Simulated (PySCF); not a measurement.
**Excited-state calculation of C$_{4}$H$_{5}$F$_{3}$**

C$_{4}$H$_{5}$F$_{3}$, SMILES C=CCC(F)(F)F, computed with TDDFT PBE0/def2-TZVP, vertical, gas phase, core orbitals frozen in the response (PySCF 2.14.0).

The geometry comes from this level: PBE0-D3(BJ)/def2-SVP.

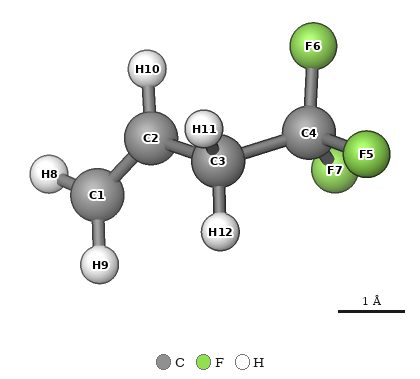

Fig. 1: The structure as given in the input (ball-and-stick view, seen at a tilt; atoms are numbered from 1 in the order of the input).

Input:
```
{"job": {"kind": "uv", "xc": "PBE0", "basis": "def2-TZVP"}, "charge": 0, "multiplicity": 1}
C     -1.980388     0.384495     0.210397
C     -0.797096    -0.113723     0.564819
C      0.266141    -0.538878    -0.396413
C      1.588647     0.147508    -0.155740
F      2.508023    -0.266020    -1.032437
F      2.058852    -0.113470     1.071027
F      1.489201     1.473200    -0.271545
H     -2.722410     0.665664     0.961535
H     -2.251368     0.529046    -0.840429
H     -0.558902    -0.240584     1.627099
H      0.462311    -1.620592    -0.309030
H     -0.027375    -0.335486    -1.436854
```

The first line tells a small driver script what to run in PySCF; the rest is the geometry in Å.

Run on 1 CPU thread, shared host.

Run as:
```bash
OMP_NUM_THREADS=1 python <driver script> task.json out
```

The program's output:
```
coarse grid: 10704 points
cycle   1  E = -454.5391257331  dE =  9.864e-01  |g| = 9.034e-01  |ddm| = 2.742e+00
cycle   2  E = -454.4068768284  dE =  1.322e-01  |g| = 1.329e+00  |ddm| = 9.840e-01
cycle   3  E = -454.6743692175  dE = -2.675e-01  |g| = 7.602e-02  |ddm| = 5.826e-01
cycle   4  E = -454.6751368675  dE = -7.677e-04  |g| = 5.048e-02  |ddm| = 9.095e-02
cycle   5  E = -454.6757123523  dE = -5.755e-04  |g| = 1.450e-02  |ddm| = 3.769e-02
cycle   6  E = -454.6757610793  dE = -4.873e-05  |g| = 2.751e-03  |ddm| = 9.532e-03
cycle   7  E = -454.6757628144  dE = -1.735e-06  |g| = 4.493e-04  |ddm| = 2.212e-03
final grid: 106504 points
cycle   8  E = -454.6773534423  dE = -8.739e-05  |g| = 6.431e-03  |ddm| = 5.542e-02
cycle   9  E = -454.6773510577  dE =  2.385e-06  |g| = 7.415e-03  |ddm| = 9.844e-03
cycle  10  E = -454.6773627329  dE = -1.168e-05  |g| = 9.517e-04  |ddm| = 5.017e-03
cycle  11  E = -454.6773628494  dE = -1.165e-07  |g| = 3.648e-04  |ddm| = 6.919e-04
cycle  12  E = -454.6773628749  dE = -2.556e-08  |g| = 1.173e-04  |ddm| = 2.496e-04
cycle  13  E = -454.6773628780  dE = -3.104e-09  |g| = 2.976e-05  |ddm| = 9.434e-05
cycle  14  E = -454.6773628782  dE = -1.920e-10  |g| = 7.383e-06  |ddm| = 2.268e-05
```

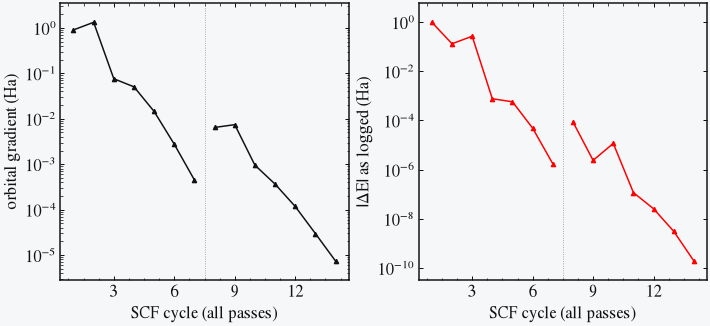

Fig. 2: Convergence of the self-consistent field: orbital gradient and size of the energy change against the SCF cycle. The dotted line marks the change from a coarse to the final integration grid. The first 7 cycles use a coarse grid, the final grid takes over at cycle 8, and the field converges after 14 cycles in all.

```
converged SCF energy = -454.6773628782

Static polarisability (au): isotropic 49.822, principal 39.687 45.840 63.939

Singlet excitations
state   eV       nm        f      main configurations
  1   7.5210    164.9   0.42987   H->L 0.96
  2   8.1322    152.5   0.00124   H-1->L 0.86
  3   8.1860    151.5   0.00607   H->L+1 0.87, H-1->L 0.08
  4   8.4973    145.9   0.00089   H->L+2 0.93
  5   8.9191    139.0   0.00772   H->L+3 0.79, H-2->L 0.12
  6   8.9585    138.4   0.00276   H-2->L 0.72, H->L+3 0.15
  7   9.5990    129.2   0.00235   H->L+4 0.97
  8   9.8078    126.4   0.00169   H->L+5 0.89
  9   9.9179    125.0   0.00775   H-3->L 0.68, H-2->L 0.10, H-5->L 0.09
 10  10.1514    122.1   0.00135   H-5->L 0.62, H-7->L 0.18, H-3->L 0.16

Triplet excitations (Tamm-Dancoff, eV): 4.3174 7.5924 7.9996 8.3181
```

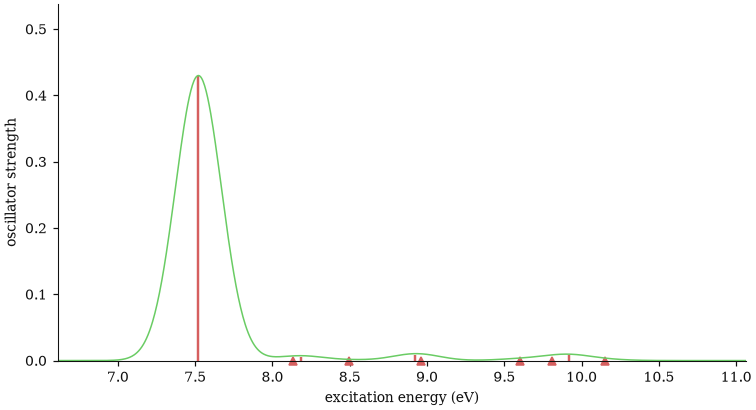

Fig. 3: Computed excitations as sticks (degenerate states added up, dark ones marked on the axis), with a Gaussian envelope of 0.35 eV full width at half maximum, scaled to the tallest. Of the 10 states the lowest lies at 7.52 eV (f = 0.430); the strongest line is at 7.52 eV, or 165 nm (f = 0.430).

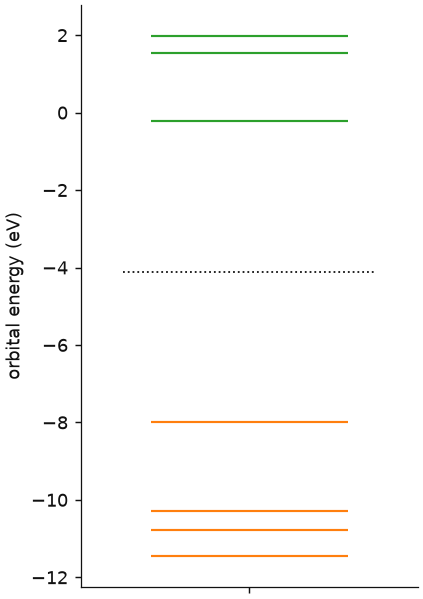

Fig. 4: Orbital energies near the frontier; the dotted line parts filled from empty levels, and levels within 0.02 eV of each other stand side by side. Highest filled −7.99 eV, lowest empty −0.22 eV, 7.77 eV apart.

Summary:

- outcome: converged
- total energy: −454.677363 hartree
- HOMO: −7.99 eV
- LUMO: −0.22 eV
- dipole moment: 2.15 D
- mean polarisability: 49.82 a.u.
- lowest singlet excitation: 7.52 eV
- wall time: 73 s
- peak memory: 0.94 GiB

Hardware used: one thread of Arm Neoverse N1. The machine was shared with other jobs.
